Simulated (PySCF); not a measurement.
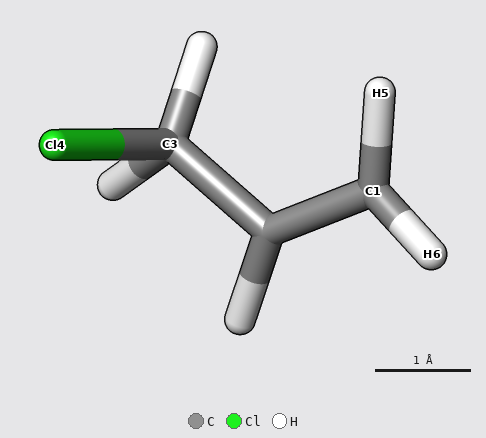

Figure 1. The structure as given in the input (stick view, seen at a tilt; atoms are numbered from 1 in the order of the input). Bond lengths as drawn: C–C 1.33 to 1.45 Å, C–Cl 1.91 Å and C–H 1.04 to 1.12 Å.

## C3H5Cl: NMR shielding calculation

The run: NMR shielding calculation of C3H5Cl (1-Propene, 3-chloro-), SMILES C=CCCl. Method and program: GIAO B3LYP/pcSseg-1 NMR shielding, non-relativistic, gas phase (PySCF 2.14.0).

The geometry comes from this level: GFN2-xTB, MD frame at 1027.5 fs, 800 K. Figures and captions count atoms from 1; the log counts them from 0 in places.

## Input
```
{"job": {"kind": "nmr", "xc": "B3LYP", "basis": "pcSseg-1", "pop": false}, "charge": 0, "multiplicity": 1}
C      1.765549     2.740400    -0.491547
C      2.447158     3.559718     0.305431
C      3.604908     3.102261     1.054347
Cl     2.873638     2.566717     2.731562
H      1.962879     1.662429    -0.489466
H      0.804833     2.991866    -0.816587
H      2.538884     4.670945     0.446287
H      4.217100     3.926916     1.349936
H      4.257083     2.335728     0.551810
```

The first line tells a small driver script what to run in PySCF; the rest is the geometry in Å.

Launched with:
```bash
OMP_NUM_THREADS=1 python <driver script> task.json out
```

## Output
```
coarse grid: 7984 points
cycle   1  E = -577.4069459805  dE =  2.507e-01  |g| = 3.138e-01  |ddm| = 2.544e+00
cycle   2  E = -577.4022774053  dE =  4.669e-03  |g| = 3.577e-01  |ddm| = 6.770e-01
cycle   3  E = -577.4340160868  dE = -3.174e-02  |g| = 6.914e-02  |ddm| = 3.585e-01
cycle   4  E = -577.4350228485  dE = -1.007e-03  |g| = 3.212e-02  |ddm| = 7.617e-02
cycle   5  E = -577.4352731252  dE = -2.503e-04  |g| = 7.954e-03  |ddm| = 2.718e-02
cycle   6  E = -577.4352871439  dE = -1.402e-05  |g| = 2.157e-03  |ddm| = 6.642e-03
cycle   7  E = -577.4352882061  dE = -1.062e-06  |g| = 7.622e-04  |ddm| = 2.517e-03
final grid: 72232 points
cycle   8  E = -577.4609758876  dE = -1.495e-05  |g| = 5.425e-03  |ddm| = 1.430e-02
cycle   9  E = -577.4609683649  dE =  7.523e-06  |g| = 7.543e-03  |ddm| = 1.066e-02
cycle  10  E = -577.4609836275  dE = -1.526e-05  |g| = 6.520e-04  |ddm| = 6.834e-03
cycle  11  E = -577.4609837295  dE = -1.021e-07  |g| = 1.324e-04  |ddm| = 7.254e-04
cycle  12  E = -577.4609837329  dE = -3.348e-09  |g| = 5.892e-05  |ddm| = 1.300e-04
cycle  13  E = -577.4609837336  dE = -7.061e-10  |g| = 2.386e-05  |ddm| = 5.882e-05
```

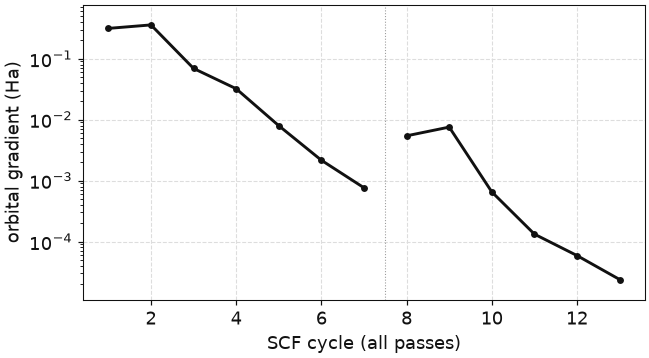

Figure 2. Convergence of the self-consistent field: orbital gradient against the SCF cycle. The dotted line marks the change from a coarse to the final integration grid. The first 7 cycles use a coarse grid, the final grid takes over at cycle 8, and the field converges after 13 cycles in all.

```
converged SCF energy = -577.4609837336

GIAO shielding tensors (ppm)
atom      isotropic    diamagn.    paramagn.     s11        s22        s33       span
  0 C       54.573     260.777    -206.204    -53.712     57.730    159.699    213.410
  1 C       34.449     246.549    -212.100    -86.828     29.058    161.117    247.945
  2 C      113.531     244.992    -131.462     81.557    112.078    146.957     65.400
  3 Cl     641.258    1147.707    -506.448    260.455    591.744   1071.576    811.122
  4 H       25.716      33.899      -8.183     22.154     25.512     29.482      7.328
  5 H       26.979      32.151      -5.172     24.150     26.620     30.168      6.017
  6 H       23.645      27.262      -3.618     20.145     22.762     28.027      7.882
  7 H       27.687      27.458       0.230     24.011     25.957     33.094      9.084
  8 H       26.916      27.601      -0.685     23.265     25.931     31.552      8.287
```

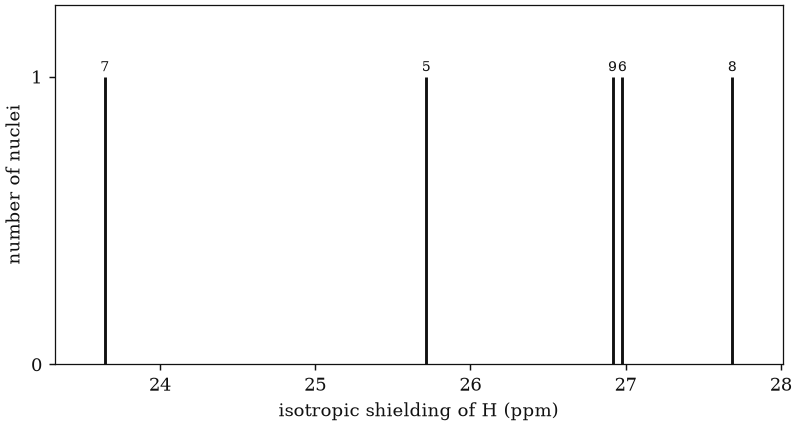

Figure 3. Isotropic shieldings of the hydrogen nuclei in this fixed geometry, labelled by atom number; shielding grows to the right, so chemical shift grows to the left. The least shielded is H7 (23.6 ppm), the most shielded H8 (27.7 ppm).

## Key numbers

```tsv
quantity	value
outcome	converged
total energy	−577.460984 hartree
HOMO	−7.53 eV
LUMO	−1.41 eV
dipole moment	2.13 D
isotropic shielding, C	34.4 to 113.5 ppm
isotropic shielding, Cl	641.3 ppm
isotropic shielding, H	23.6 to 27.7 ppm
hardware	1 CPU thread, shared host
wall time	4.3 s
peak memory	0.48 GiB
```

Hardware: one thread of Arm Neoverse V1. The machine was shared with other jobs.
